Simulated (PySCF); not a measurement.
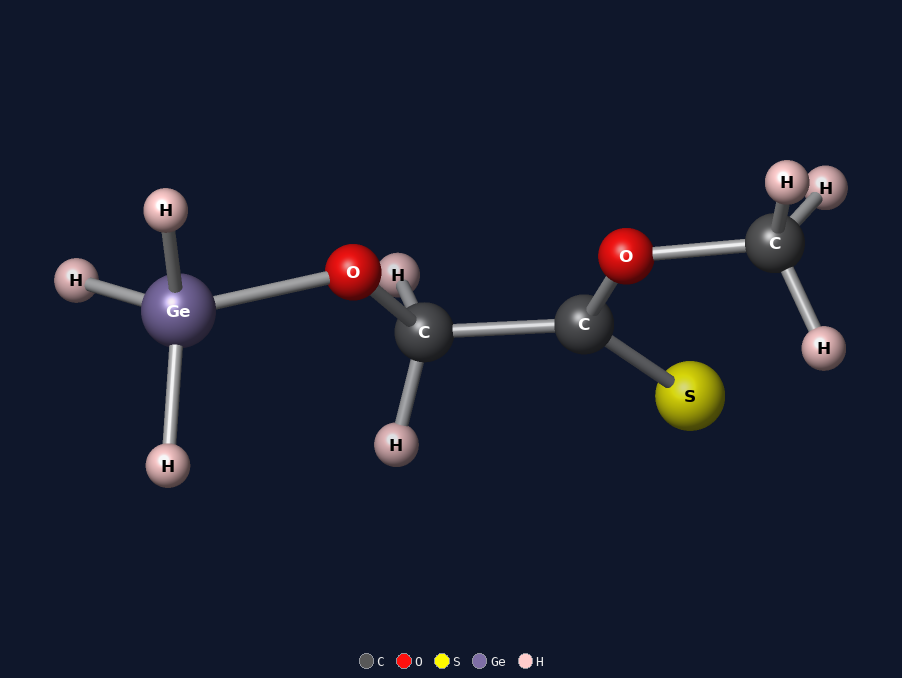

A ball-and-stick model of a molecule. Every bond is drawn as one stick, whatever its order.

Geometry: an image of a reaction path computed with GFN2-xTB, not a minimum.

Give the formula.

C₃H₈GeO₂S, 15 atoms: 3 carbon, 8 hydrogen, 1 germanium, 2 oxygen and 1 sulfur.

Count the bonded pairs by element.

5 C–H, 3 C–O, 3 Ge–H, 1 C–S, 1 C–C, 1 Ge–O.

What is its SMILES?

COC(=S)C[O][GeH3]

Cost: the PBE0/pcSseg-1 NMR shielding run behind this (15 atoms in its input) took 24 s of wall time on one thread of Intel Xeon Platinum 8581C, with a peak memory of 0.94 GiB. The host was shared with other jobs.
